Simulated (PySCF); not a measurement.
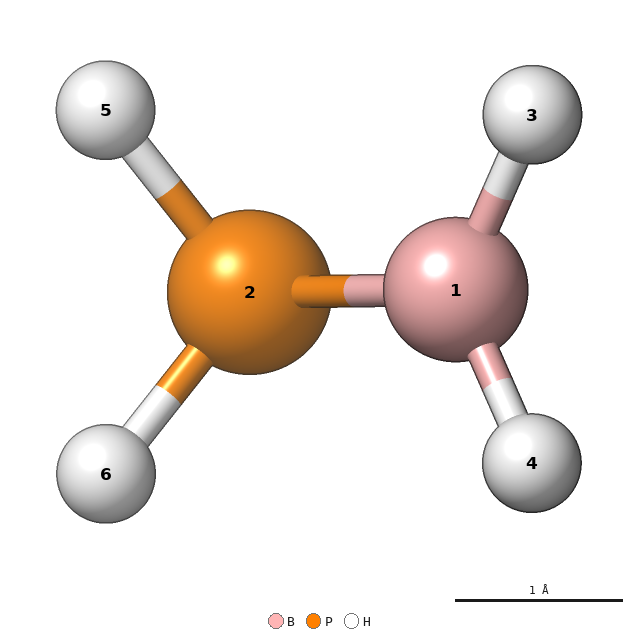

Atoms carry their numbers in the input. Computed geometry: PBE0-D3(BJ)/def2-SVP optimisation. No frequency run is at hand to confirm it as a minimum.

List the bonds and their lengths.

| bond | length (Å) | order |
| --- | --- | --- |
| B1–P2 | 1.856 | single |
| B1–H3 | 1.206 | single |
| B1–H4 | 1.206 | single |
| P2–H5 | 1.417 | single |
| P2–H6 | 1.417 | single |

The PBE0-D3(BJ)/def2-SVP geometry optimisation behind this (6 atoms in its input) took 3.9 s of wall time on one thread of Arm Neoverse V1, with a peak memory of 0.28 GiB. The host was shared, so the time is rough.
